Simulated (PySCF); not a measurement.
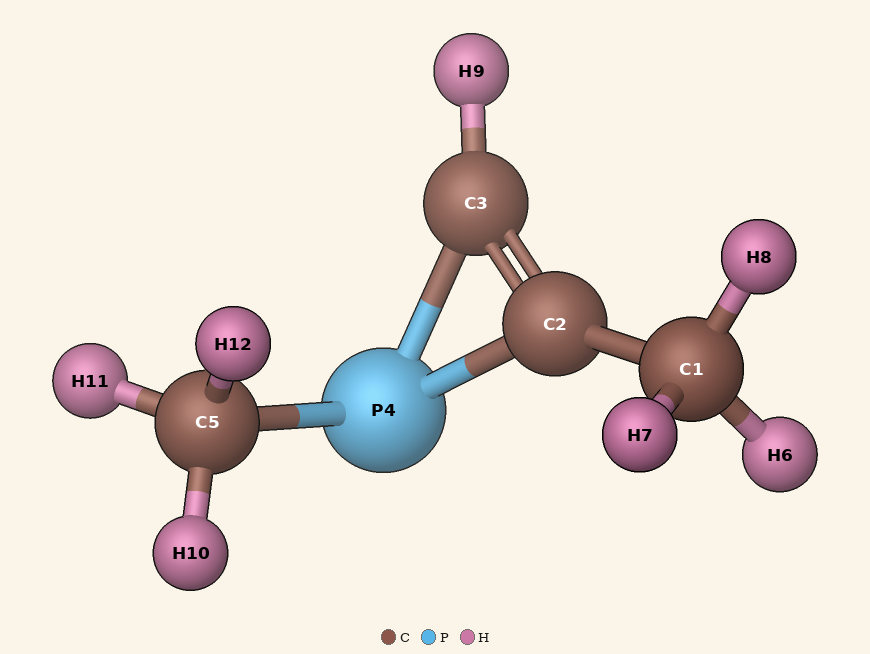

The geometry was computed by an optimisation with GFN2-xTB. No frequency run is at hand to confirm it as a minimum. Level of theory: delta-SCF UKS SCAN, pcX-2 on the ionised atom, pcseg-1 elsewhere, spin-free X2C (PySCF 2.14.0).

Give the core-electron binding energies (to vacuum; p and d levels without spin–orbit splitting) of C1 1s, C2 1s, C3 1s, P4 1s, P4 2p, C5 1s.

```csv
atom,level,binding energy (eV)
C1,1s,291.1
C2,1s,290.5
C3,1s,290.1
P4,1s,2149.6
P4,2p,136.3
C5,1s,289.9
```

The geometry is semi-empirical. Around P such bond lengths and angles can be off by a tenth of an ångström or more and by several degrees, and values that hang on the shape move with them.

Timing: the PySCF run behind this (12 atoms in its input) took 1.9 min of wall time on one thread (processor not recorded).
